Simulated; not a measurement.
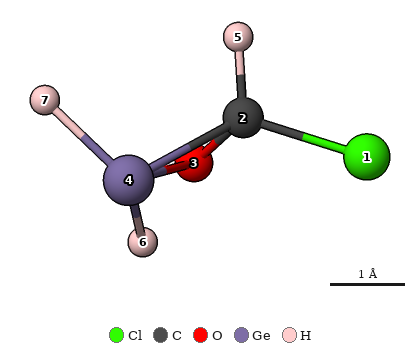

Fig. 1: The structure as given in the input (ball-and-stick view, seen at a tilt; atoms are numbered from 1 in the order of the input). Sticks mark near contacts. Bond lengths as drawn: C–Cl 1.79 Å, C–Ge 2.07 Å, C–H 1.10 Å, C–O 1.32 Å, Ge–H 1.59 to 1.68 Å and Ge–O 2.22 Å.

## Molecular dynamics of CH3ClGeO (part 1 of 5)

System: CH3ClGeO.
Method: RKS B3LYP/def2-SVP.

It belongs to a series of runs on one base structure; here: dynamics from the highest image of the converged band. Figures and captions count atoms from 1; the log counts them from 0 in places.

**The input**
```yaml
crystal:
  periodic: [false, false, false]
  atoms:
    - { symbol: Cl, position_ang: [-0.354525, -1.471623, 1.818473] }
    - { symbol: C, position_ang: [0.287472, -0.588437, 0.399948] }
    - { symbol: O, position_ang: [-0.326284, -0.771177, -0.756374] }
    - { symbol: Ge, position_ang: [-0.387877, 1.321421, -0.024752] }
    - { symbol: H, position_ang: [1.385139, -0.645537, 0.365323] }
    - { symbol: H, position_ang: [-1.317761, 0.21735, -0.890442] }
    - { symbol: H, position_ang: [0.775235, 1.870105, -0.957676] }
basis:
  gaussian: { orbitals: def2-SVP }
hamiltonian:
  xc: b3lyp
md:
  timestep: 0.5
  n_steps: 200
  ensemble: nve
  temperature: 300.0
  initial_velocities: maxwell_boltzmann
  seed: 11388
```

Run on 2 threads of Arm Neoverse V1, 24 GiB of memory available, shared host.

Launch command:
```bash
dft run input.yaml --threads 2 --pin off --max-ram 3072MiB --backend cpu --events-out ev --progress --plain --runs-dir out
```

**What the program printed**
```
Engine: dft, aarch64-unknown-linux-gnu
Functional definition: B3LYP
  parameter a0 = 0.2
  parameter ax = 0.72
  parameter ac = 0.81
  exchange = (1 - a0 - ax)*slater_x + ax*b88_x + a0*exact_x
  correlation = (1 - ac)*vwn_rpa_c + ac*lyp_c
986 factors; integrals over basis functions are off by at most 4.7e-4 eV
mean field evaluation 1: about -72153.8796 eV, gradient 4.9e1 eV
mean field evaluation 2: about -72113.2773 eV, gradient 1.4e2 eV
mean field evaluation 4: about -72158.9159 eV, gradient 1.2e1 eV
mean field evaluation 8: about -72159.1892 eV, gradient 2.6e-1 eV
mean field evaluation 16: about -72159.1894 eV, gradient 3.7e-5 eV
mean field -72159.18935136 eV, -2651.8012974073 hartree, gradient 3.7e-5 eV, S^2 0.000000; 0 other end points of the search recorded, 0 dependent functions left out
the calculation of the forces begins
reference -72159.18957306 eV, -2651.8013055544 hartree; 33, 33 occupied and 60, 60 virtual orbitals, 986 factors
md step     0: t =     0.00 fs  T =   300.0 K  F+E_penalty+E_count = -72159.18935136 eV  E_kin = 0.193890 eV  conserved = -72158.99546136 eV  (28 SCF iters)
these checks for a lower state are left out or cut short: starts, cluster_reference, orbital_swaps, neighbouring_geometries, increment
986 factors; integrals over basis functions are off by at most 4.5e-4 eV
mean field -72159.18507258 eV, -2651.8011401648 hartree, gradient 7.3e-5 eV, S^2 0.000000; 0 other end points of the search recorded, 0 dependent functions left out
the calculation of the forces begins
reference -72159.18529404 eV, -2651.8011483034 hartree; 33, 33 occupied and 60, 60 virtual orbitals, 986 factors
md step     1: t =     0.50 fs  T =   293.4 K  F+E_penalty+E_count = -72159.18507258 eV  E_kin = 0.189641 eV  conserved = -72158.99543202 eV  (29 SCF iters)
[... from here on the SCF iterations and repeated set-up lines of each step are left out, up to the last step ...]
md step     2: t =     1.00 fs  T =   275.2 K  F+E_penalty+E_count = -72159.17312711 eV  E_kin = 0.177856 eV  conserved = -72158.99527108 eV  (30 SCF iters)
md step     3: t =     1.50 fs  T =   249.3 K  F+E_penalty+E_count = -72159.15616199 eV  E_kin = 0.161141 eV  conserved = -72158.99502097 eV  (30 SCF iters)
md step     4: t =     2.00 fs  T =   221.9 K  F+E_penalty+E_count = -72159.13815972 eV  E_kin = 0.143391 eV  conserved = -72158.99476912 eV  (30 SCF iters)
md step     5: t =     2.50 fs  T =   198.8 K  F+E_penalty+E_count = -72159.12308150 eV  E_kin = 0.128471 eV  conserved = -72158.99461058 eV  (26 SCF iters)
md step     6: t =     3.00 fs  T =   183.9 K  F+E_penalty+E_count = -72159.11343277 eV  E_kin = 0.118839 eV  conserved = -72158.99459365 eV  (27 SCF iters)
md step     7: t =     3.50 fs  T =   177.7 K  F+E_penalty+E_count = -72159.10952983 eV  E_kin = 0.114836 eV  conserved = -72158.99469366 eV  (26 SCF iters)
md step     8: t =     4.00 fs  T =   178.0 K  F+E_penalty+E_count = -72159.10984964 eV  E_kin = 0.115012 eV  conserved = -72158.99483799 eV  (28 SCF iters)
md step     9: t =     4.50 fs  T =   181.3 K  F+E_penalty+E_count = -72159.11213880 eV  E_kin = 0.117189 eV  conserved = -72158.99495003 eV  (28 SCF iters)
md step    10: t =     5.00 fs  T =   185.0 K  F+E_penalty+E_count = -72159.11458141 eV  E_kin = 0.119592 eV  conserved = -72158.99498990 eV  (27 SCF iters)
md step    11: t =     5.50 fs  T =   188.0 K  F+E_penalty+E_count = -72159.11644642 eV  E_kin = 0.121487 eV  conserved = -72158.99495953 eV  (27 SCF iters)
md step    12: t =     6.00 fs  T =   190.6 K  F+E_penalty+E_count = -72159.11810171 eV  E_kin = 0.123215 eV  conserved = -72158.99488696 eV  (26 SCF iters)
md step    13: t =     6.50 fs  T =   194.7 K  F+E_penalty+E_count = -72159.12061483 eV  E_kin = 0.125812 eV  conserved = -72158.99480325 eV  (28 SCF iters)
md step    14: t =     7.00 fs  T =   201.9 K  F+E_penalty+E_count = -72159.12525294 eV  E_kin = 0.130518 eV  conserved = -72158.99473489 eV  (29 SCF iters)
md step    15: t =     7.50 fs  T =   214.1 K  F+E_penalty+E_count = -72159.13306579 eV  E_kin = 0.138370 eV  conserved = -72158.99469596 eV  (28 SCF iters)
md step    16: t =     8.00 fs  T =   232.0 K  F+E_penalty+E_count = -72159.14464010 eV  E_kin = 0.149949 eV  conserved = -72158.99469128 eV  (28 SCF iters)
md step    17: t =     8.50 fs  T =   255.8 K  F+E_penalty+E_count = -72159.16001488 eV  E_kin = 0.165298 eV  conserved = -72158.99471698 eV  (29 SCF iters)
md step    18: t =     9.00 fs  T =   284.7 K  F+E_penalty+E_count = -72159.17874856 eV  E_kin = 0.183988 eV  conserved = -72158.99476015 eV  (29 SCF iters)
md step    19: t =     9.50 fs  T =   317.7 K  F+E_penalty+E_count = -72159.20014438 eV  E_kin = 0.205347 eV  conserved = -72158.99479698 eV  (30 SCF iters)
md step    20: t =    10.00 fs  T =   354.1 K  F+E_penalty+E_count = -72159.22365653 eV  E_kin = 0.228865 eV  conserved = -72158.99479145 eV  (28 SCF iters)
md step    21: t =    10.50 fs  T =   394.2 K  F+E_penalty+E_count = -72159.24947471 eV  E_kin = 0.254773 eV  conserved = -72158.99470187 eV  (28 SCF iters)
md step    22: t =    11.00 fs  T =   440.5 K  F+E_penalty+E_count = -72159.27918092 eV  E_kin = 0.284681 eV  conserved = -72158.99450038 eV  (29 SCF iters)
md step    23: t =    11.50 fs  T =   498.2 K  F+E_penalty+E_count = -72159.31618618 eV  E_kin = 0.321984 eV  conserved = -72158.99420192 eV  (29 SCF iters)
md step    24: t =    12.00 fs  T =   574.9 K  F+E_penalty+E_count = -72159.36547377 eV  E_kin = 0.371567 eV  conserved = -72158.99390719 eV  (27 SCF iters)
md step    25: t =    12.50 fs  T =   678.1 K  F+E_penalty+E_count = -72159.43207810 eV  E_kin = 0.438248 eV  conserved = -72158.99382965 eV  (28 SCF iters)
md step    26: t =    13.00 fs  T =   810.2 K  F+E_penalty+E_count = -72159.51795010 eV  E_kin = 0.523660 eV  conserved = -72158.99429013 eV  (28 SCF iters)
md step    27: t =    13.50 fs  T =   962.1 K  F+E_penalty+E_count = -72159.61741522 eV  E_kin = 0.621776 eV  conserved = -72158.99563937 eV  (28 SCF iters)
md step    28: t =    14.00 fs  T =  1105.6 K  F+E_penalty+E_count = -72159.71255001 eV  E_kin = 0.714525 eV  conserved = -72158.99802543 eV  (28 SCF iters)
md step    29: t =    14.50 fs  T =  1193.6 K  F+E_penalty+E_count = -72159.77224499 eV  E_kin = 0.771413 eV  conserved = -72159.00083211 eV  (28 SCF iters)
md step    30: t =    15.00 fs  T =  1177.7 K  F+E_penalty+E_count = -72159.76311070 eV  E_kin = 0.761159 eV  conserved = -72159.00195146 eV  (28 SCF iters)
md step    31: t =    15.50 fs  T =  1055.6 K  F+E_penalty+E_count = -72159.68075357 eV  E_kin = 0.682251 eV  conserved = -72158.99850264 eV  (27 SCF iters)
md step    32: t =    16.00 fs  T =   920.0 K  F+E_penalty+E_count = -72159.58601460 eV  E_kin = 0.594566 eV  conserved = -72158.99144874 eV  (27 SCF iters)
md step    33: t =    16.50 fs  T =   919.0 K  F+E_penalty+E_count = -72159.58251571 eV  E_kin = 0.593960 eV  conserved = -72158.98855573 eV  (27 SCF iters)
md step    34: t =    17.00 fs  T =  1107.6 K  F+E_penalty+E_count = -72159.70995633 eV  E_kin = 0.715840 eV  conserved = -72158.99411592 eV  (27 SCF iters)
md step    35: t =    17.50 fs  T =  1374.8 K  F+E_penalty+E_count = -72159.88986549 eV  E_kin = 0.888539 eV  conserved = -72159.00132664 eV  (27 SCF iters)
md step    36: t =    18.00 fs  T =  1564.2 K  F+E_penalty+E_count = -72160.01465946 eV  E_kin = 1.010918 eV  conserved = -72159.00374167 eV  (27 SCF iters)
md step    37: t =    18.50 fs  T =  1606.1 K  F+E_penalty+E_count = -72160.03999926 eV  E_kin = 1.038001 eV  conserved = -72159.00199815 eV  (27 SCF iters)
md step    38: t =    19.00 fs  T =  1524.1 K  F+E_penalty+E_count = -72159.98409735 eV  E_kin = 0.985051 eV  conserved = -72158.99904641 eV  (27 SCF iters)
md step    39: t =    19.50 fs  T =  1378.8 K  F+E_penalty+E_count = -72159.88767366 eV  E_kin = 0.891101 eV  conserved = -72158.99657221 eV  (27 SCF iters)
md step    40: t =    20.00 fs  T =  1226.3 K  F+E_penalty+E_count = -72159.78748680 eV  E_kin = 0.792531 eV  conserved = -72158.99495599 eV  (27 SCF iters)
md step    41: t =    20.50 fs  T =  1105.8 K  F+E_penalty+E_count = -72159.70870353 eV  E_kin = 0.714663 eV  conserved = -72158.99404050 eV  (28 SCF iters)
md step    42: t =    21.00 fs  T =  1040.6 K  F+E_penalty+E_count = -72159.66613983 eV  E_kin = 0.672552 eV  conserved = -72158.99358798 eV  (27 SCF iters)
md step    43: t =    21.50 fs  T =  1042.7 K  F+E_penalty+E_count = -72159.66736298 eV  E_kin = 0.673915 eV  conserved = -72158.99344825 eV  (27 SCF iters)
md step    44: t =    22.00 fs  T =  1115.9 K  F+E_penalty+E_count = -72159.71479377 eV  E_kin = 0.721188 eV  conserved = -72158.99360548 eV  (27 SCF iters)
md step    45: t =    22.50 fs  T =  1255.9 K  F+E_penalty+E_count = -72159.80588621 eV  E_kin = 0.811696 eV  conserved = -72158.99419064 eV  (27 SCF iters)
md step    46: t =    23.00 fs  T =  1447.8 K  F+E_penalty+E_count = -72159.93117214 eV  E_kin = 0.935713 eV  conserved = -72158.99545879 eV  (27 SCF iters)
md step    47: t =    23.50 fs  T =  1660.3 K  F+E_penalty+E_count = -72160.07068407 eV  E_kin = 1.073034 eV  conserved = -72158.99764958 eV  (27 SCF iters)
md step    48: t =    24.00 fs  T =  1842.0 K  F+E_penalty+E_count = -72160.19108168 eV  E_kin = 1.190479 eV  conserved = -72159.00060301 eV  (27 SCF iters)
md step    49: t =    24.50 fs  T =  1928.6 K  F+E_penalty+E_count = -72160.24948895 eV  E_kin = 1.246451 eV  conserved = -72159.00303773 eV  (27 SCF iters)
md step    50: t =    25.00 fs  T =  1874.8 K  F+E_penalty+E_count = -72160.21390573 eV  E_kin = 1.211698 eV  conserved = -72159.00220790 eV  (27 SCF iters)
md step    51: t =    25.50 fs  T =  1710.2 K  F+E_penalty+E_count = -72160.10166291 eV  E_kin = 1.105303 eV  conserved = -72158.99635961 eV  (27 SCF iters)
md step    52: t =    26.00 fs  T =  1559.2 K  F+E_penalty+E_count = -72159.99769133 eV  E_kin = 1.007721 eV  conserved = -72158.98997060 eV  (27 SCF iters)
md step    53: t =    26.50 fs  T =  1544.4 K  F+E_penalty+E_count = -72159.98898790 eV  E_kin = 0.998136 eV  conserved = -72158.99085220 eV  (27 SCF iters)
md step    54: t =    27.00 fs  T =  1649.8 K  F+E_penalty+E_count = -72160.06396296 eV  E_kin = 1.066298 eV  conserved = -72158.99766496 eV  (27 SCF iters)
md step    55: t =    27.50 fs  T =  1743.1 K  F+E_penalty+E_count = -72160.12895741 eV  E_kin = 1.126595 eV  conserved = -72159.00236263 eV  (27 SCF iters)
md step    56: t =    28.00 fs  T =  1719.6 K  F+E_penalty+E_count = -72160.11355335 eV  E_kin = 1.111361 eV  conserved = -72159.00219229 eV  (27 SCF iters)
md step    57: t =    28.50 fs  T =  1570.6 K  F+E_penalty+E_count = -72160.01460341 eV  E_kin = 1.015091 eV  conserved = -72158.99951282 eV  (27 SCF iters)
md step    58: t =    29.00 fs  T =  1348.6 K  F+E_penalty+E_count = -72159.86833349 eV  E_kin = 0.871610 eV  conserved = -72158.99672327 eV  (27 SCF iters)
md step    59: t =    29.50 fs  T =  1115.6 K  F+E_penalty+E_count = -72159.71573265 eV  E_kin = 0.720982 eV  conserved = -72158.99475112 eV  (28 SCF iters)
md step    60: t =    30.00 fs  T =   918.3 K  F+E_penalty+E_count = -72159.58714583 eV  E_kin = 0.593513 eV  conserved = -72158.99363262 eV  (27 SCF iters)
md step    61: t =    30.50 fs  T =   784.9 K  F+E_penalty+E_count = -72159.50040834 eV  E_kin = 0.507268 eV  conserved = -72158.99314077 eV  (28 SCF iters)
md step    62: t =    31.00 fs  T =   728.1 K  F+E_penalty+E_count = -72159.46362290 eV  E_kin = 0.470554 eV  conserved = -72158.99306878 eV  (29 SCF iters)
md step    63: t =    31.50 fs  T =   750.0 K  F+E_penalty+E_count = -72159.47804775 eV  E_kin = 0.484725 eV  conserved = -72158.99332276 eV  (28 SCF iters)
md step    64: t =    32.00 fs  T =   844.1 K  F+E_penalty+E_count = -72159.53947511 eV  E_kin = 0.545523 eV  conserved = -72158.99395259 eV  (28 SCF iters)
md step    65: t =    32.50 fs  T =   993.9 K  F+E_penalty+E_count = -72159.63754264 eV  E_kin = 0.642375 eV  conserved = -72158.99516779 eV  (27 SCF iters)
md step    66: t =    33.00 fs  T =  1169.1 K  F+E_penalty+E_count = -72159.75289455 eV  E_kin = 0.755619 eV  conserved = -72158.99727533 eV  (27 SCF iters)
md step    67: t =    33.50 fs  T =  1319.9 K  F+E_penalty+E_count = -72159.85345429 eV  E_kin = 0.853082 eV  conserved = -72159.00037238 eV  (27 SCF iters)
md step    68: t =    34.00 fs  T =  1379.3 K  F+E_penalty+E_count = -72159.89496680 eV  E_kin = 0.891437 eV  conserved = -72159.00353020 eV  (27 SCF iters)
md step    69: t =    34.50 fs  T =  1290.4 K  F+E_penalty+E_count = -72159.83777809 eV  E_kin = 0.833978 eV  conserved = -72159.00379982 eV  (27 SCF iters)
md step    70: t =    35.00 fs  T =  1072.0 K  F+E_penalty+E_count = -72159.69065330 eV  E_kin = 0.692861 eV  conserved = -72158.99779184 eV  (27 SCF iters)
md step    71: t =    35.50 fs  T =   870.2 K  F+E_penalty+E_count = -72159.55117169 eV  E_kin = 0.562387 eV  conserved = -72158.98878449 eV  (27 SCF iters)
md step    72: t =    36.00 fs  T =   867.7 K  F+E_penalty+E_count = -72159.54861375 eV  E_kin = 0.560794 eV  conserved = -72158.98781943 eV  (27 SCF iters)
md step    73: t =    36.50 fs  T =  1082.5 K  F+E_penalty+E_count = -72159.69603875 eV  E_kin = 0.699600 eV  conserved = -72158.99643839 eV  (27 SCF iters)
md step    74: t =    37.00 fs  T =  1341.8 K  F+E_penalty+E_count = -72159.87090355 eV  E_kin = 0.867201 eV  conserved = -72159.00370224 eV  (27 SCF iters)
md step    75: t =    37.50 fs  T =  1477.7 K  F+E_penalty+E_count = -72159.95933835 eV  E_kin = 0.955014 eV  conserved = -72159.00432467 eV  (27 SCF iters)
md step    76: t =    38.00 fs  T =  1451.3 K  F+E_penalty+E_count = -72159.93913342 eV  E_kin = 0.937975 eV  conserved = -72159.00115820 eV  (27 SCF iters)
md step    77: t =    38.50 fs  T =  1317.2 K  F+E_penalty+E_count = -72159.84892290 eV  E_kin = 0.851301 eV  conserved = -72158.99762235 eV  (30 SCF iters)
md step    78: t =    39.00 fs  T =  1150.7 K  F+E_penalty+E_count = -72159.73878671 eV  E_kin = 0.743710 eV  conserved = -72158.99507672 eV  (30 SCF iters)
md step    79: t =    39.50 fs  T =  1011.1 K  F+E_penalty+E_count = -72159.64709085 eV  E_kin = 0.653477 eV  conserved = -72158.99361420 eV  (29 SCF iters)
md step    80: t =    40.00 fs  T =   934.4 K  F+E_penalty+E_count = -72159.59684091 eV  E_kin = 0.603881 eV  conserved = -72158.99295942 eV  (29 SCF iters)
md step    81: t =    40.50 fs  T =   937.5 K  F+E_penalty+E_count = -72159.59873469 eV  E_kin = 0.605875 eV  conserved = -72158.99285963 eV  (29 SCF iters)
md step    82: t =    41.00 fs  T =  1023.4 K  F+E_penalty+E_count = -72159.65458553 eV  E_kin = 0.661399 eV  conserved = -72158.99318663 eV  (29 SCF iters)
md step    83: t =    41.50 fs  T =  1184.0 K  F+E_penalty+E_count = -72159.75917312 eV  E_kin = 0.765221 eV  conserved = -72158.99395234 eV  (29 SCF iters)
md step    84: t =    42.00 fs  T =  1400.0 K  F+E_penalty+E_count = -72159.90014328 eV  E_kin = 0.904842 eV  conserved = -72158.99530086 eV  (29 SCF iters)
md step    85: t =    42.50 fs  T =  1638.1 K  F+E_penalty+E_count = -72160.05612511 eV  E_kin = 1.058678 eV  conserved = -72158.99744728 eV  (29 SCF iters)
md step    86: t =    43.00 fs  T =  1847.1 K  F+E_penalty+E_count = -72160.19423318 eV  E_kin = 1.193808 eV  conserved = -72159.00042566 eV  (29 SCF iters)
md step    87: t =    43.50 fs  T =  1961.5 K  F+E_penalty+E_count = -72160.27115722 eV  E_kin = 1.267731 eV  conserved = -72159.00342619 eV  (29 SCF iters)
md step    88: t =    44.00 fs  T =  1924.2 K  F+E_penalty+E_count = -72160.24755914 eV  E_kin = 1.243602 eV  conserved = -72159.00395754 eV  (28 SCF iters)
md step    89: t =    44.50 fs  T =  1742.4 K  F+E_penalty+E_count = -72160.12511116 eV  E_kin = 1.126094 eV  conserved = -72158.99901762 eV  (29 SCF iters)
md step    90: t =    45.00 fs  T =  1535.6 K  F+E_penalty+E_count = -72159.98330859 eV  E_kin = 0.992451 eV  conserved = -72158.99085719 eV  (28 SCF iters)
md step    91: t =    45.50 fs  T =  1469.9 K  F+E_penalty+E_count = -72159.93881110 eV  E_kin = 0.949974 eV  conserved = -72158.98883738 eV  (28 SCF iters)
md step    92: t =    46.00 fs  T =  1584.0 K  F+E_penalty+E_count = -72160.01946153 eV  E_kin = 1.023732 eV  conserved = -72158.99572929 eV  (29 SCF iters)
md step    93: t =    46.50 fs  T =  1742.8 K  F+E_penalty+E_count = -72160.12900889 eV  E_kin = 1.126359 eV  conserved = -72159.00265014 eV  (29 SCF iters)
md step    94: t =    47.00 fs  T =  1793.2 K  F+E_penalty+E_count = -72160.16281914 eV  E_kin = 1.158930 eV  conserved = -72159.00388903 eV  (29 SCF iters)
md step    95: t =    47.50 fs  T =  1689.0 K  F+E_penalty+E_count = -72160.09290187 eV  E_kin = 1.091620 eV  conserved = -72159.00128174 eV  (30 SCF iters)
md step    96: t =    48.00 fs  T =  1474.2 K  F+E_penalty+E_count = -72159.95077658 eV  E_kin = 0.952800 eV  conserved = -72158.99797688 eV  (30 SCF iters)
md step    97: t =    48.50 fs  T =  1219.1 K  F+E_penalty+E_count = -72159.78331439 eV  E_kin = 0.787889 eV  conserved = -72158.99542519 eV  (30 SCF iters)
md step    98: t =    49.00 fs  T =   982.9 K  F+E_penalty+E_count = -72159.62907712 eV  E_kin = 0.635263 eV  conserved = -72158.99381426 eV  (30 SCF iters)
md step    99: t =    49.50 fs  T =   805.5 K  F+E_penalty+E_count = -72159.51348083 eV  E_kin = 0.520567 eV  conserved = -72158.99291384 eV  (29 SCF iters)
md step   100: t =    50.00 fs  T =   709.7 K  F+E_penalty+E_count = -72159.45117545 eV  E_kin = 0.458678 eV  conserved = -72158.99249791 eV  (30 SCF iters)
md step   101: t =    50.50 fs  T =   706.3 K  F+E_penalty+E_count = -72159.44899025 eV  E_kin = 0.456510 eV  conserved = -72158.99248075 eV  (29 SCF iters)
md step   102: t =    51.00 fs  T =   795.5 K  F+E_penalty+E_count = -72159.50708893 eV  E_kin = 0.514144 eV  conserved = -72158.99294505 eV  (29 SCF iters)
md step   103: t =    51.50 fs  T =   964.9 K  F+E_penalty+E_count = -72159.61776986 eV  E_kin = 0.623635 eV  conserved = -72158.99413457 eV  (29 SCF iters)
md step   104: t =    52.00 fs  T =  1184.8 K  F+E_penalty+E_count = -72159.76211250 eV  E_kin = 0.765749 eV  conserved = -72158.99636327 eV  (29 SCF iters)
md step   105: t =    52.50 fs  T =  1402.6 K  F+E_penalty+E_count = -72159.90614244 eV  E_kin = 0.906474 eV  conserved = -72158.99966862 eV  (29 SCF iters)
md step   106: t =    53.00 fs  T =  1545.9 K  F+E_penalty+E_count = -72160.00209972 eV  E_kin = 0.999097 eV  conserved = -72159.00300300 eV  (29 SCF iters)
md step   107: t =    53.50 fs  T =  1552.0 K  F+E_penalty+E_count = -72160.00645175 eV  E_kin = 1.003045 eV  conserved = -72159.00340669 eV  (29 SCF iters)
md step   108: t =    54.00 fs  T =  1431.5 K  F+E_penalty+E_count = -72159.92304803 eV  E_kin = 0.925183 eV  conserved = -72158.99786484 eV  (29 SCF iters)
md step   109: t =    54.50 fs  T =  1313.0 K  F+E_penalty+E_count = -72159.83850909 eV  E_kin = 0.848581 eV  conserved = -72158.98992817 eV  (27 SCF iters)
md step   110: t =    55.00 fs  T =  1353.4 K  F+E_penalty+E_count = -72159.86430925 eV  E_kin = 0.874727 eV  conserved = -72158.98958214 eV  (27 SCF iters)
md step   111: t =    55.50 fs  T =  1559.0 K  F+E_penalty+E_count = -72160.00506081 eV  E_kin = 1.007593 eV  conserved = -72158.99746750 eV  (27 SCF iters)
md step   112: t =    56.00 fs  T =  1774.0 K  F+E_penalty+E_count = -72160.15030089 eV  E_kin = 1.146553 eV  conserved = -72159.00374812 eV  (27 SCF iters)
```

Timing: the B3LYP/def2-SVP dynamics run behind this (7 atoms in its input) took 7.1 min of wall time on 2 threads of Arm Neoverse V1. The machine was shared, so the time is rough. The program was a development build.
